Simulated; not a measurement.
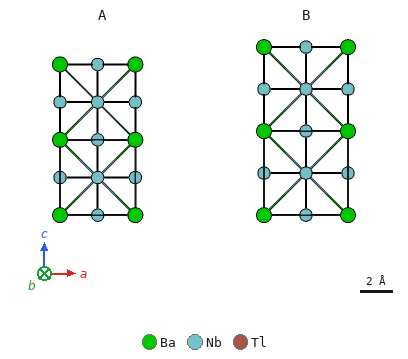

Two geometries of a crystal of BaNb$_{3}$Tl (built on the cubic perovskite type) (coarse preliminary run), drawn at one scale. One is the start of a relaxation, the other its converged end. The picture is a ball-and-stick view of the cell of the calculation, repeated 1 × 1 × 2 with one cell outlined, seen along the b axis.

Method: DFT PBE, scalar-relativistic, plane waves, PAW. Settings: plane-wave cutoff 420 eV; k-point mesh 4 × 4 × 4; occupations gaussian; smearing width 0.1 eV; no spin polarisation; cell and atoms relaxed; force threshold 0.04 eV/Å; at most 70 steps.

Which of the two is the end point?

Answer. Structure B is the relaxed one. Case: cubic perovskite type (Pm-3m, No. 221). Over 4 accepted moves (5 points after the start) the energy falls by 842 meV per atom. All forces vanish by symmetry, so only the cell relaxes. The pressure goes from 42.22 to 0.20 GPa. The SCF was repeated once at an unchanged geometry on a basis and grid sized afresh for the cell, which shifted the energy by 4.2 meV per atom at most. No atom moves by more than 0.005 Å relative to the cell. The drawn cell changes as follows: a = b = c 4.768 → 5.316 Å (+11.5 %); the volume changes by +38.6 %. Some distances before and after: Ba–Nb 3.371 → 3.759 Å, Nb–Tl 2.384 → 2.658 Å. The space group stays Pm-3m (No. 221). The run took 14 s on 1 thread of Oxide Virtual Turin-like Processor (Zen 5) (shared host), peak memory 0.46 GiB.
